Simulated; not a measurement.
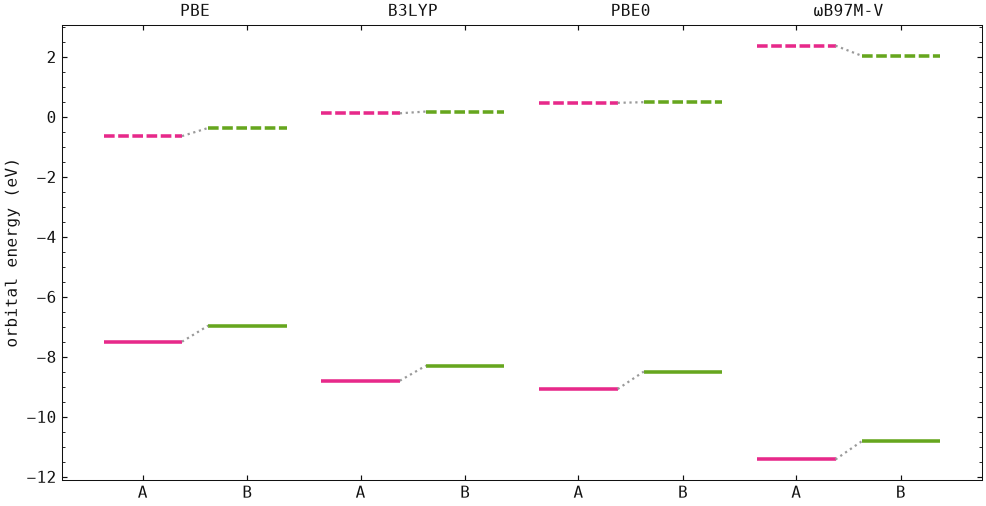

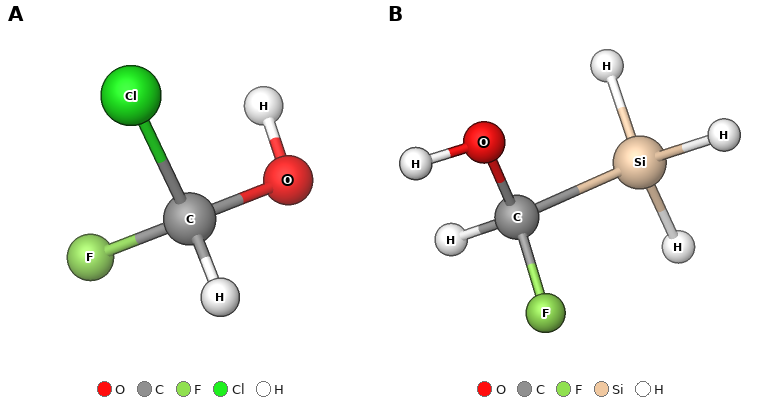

One change: A, CH₂ClFO (SMILES O[C@H](F)Cl), becomes B, CH₅FOSi (SMILES O[C@H](F)[SiH3]). Cl on C is replaced by SiH₃. HOMO (solid) and LUMO (dashed) computed in def2-TZVPP at PBE0-D4/def2-TZVP geometries, both minima by their frequencies, gas phase. Empty levels above zero depend strongly on the basis.

> What does the change do to HOMO and LUMO?

PBE: the HOMO rises by 0.53 eV, the LUMO rises by 0.27 eV, and the separation goes from 6.86 to 6.59 eV. B3LYP: the HOMO rises by 0.50 eV, the LUMO rises by 0.06 eV, and the separation goes from 8.92 to 8.47 eV. PBE0: the HOMO rises by 0.58 eV, the LUMO rises by 0.02 eV, and the separation goes from 9.54 to 8.98 eV. ωB97M-V: the HOMO rises by 0.60 eV, the LUMO falls by 0.34 eV, and the separation goes from 13.80 to 12.86 eV.

> Do the functionals agree on the effect?

Not on every direction; the HOMO shift lies between 0.50 and 0.60 eV and the LUMO shift between −0.34 and 0.27 eV, while the separations themselves differ by up to 6.9 eV between functionals.
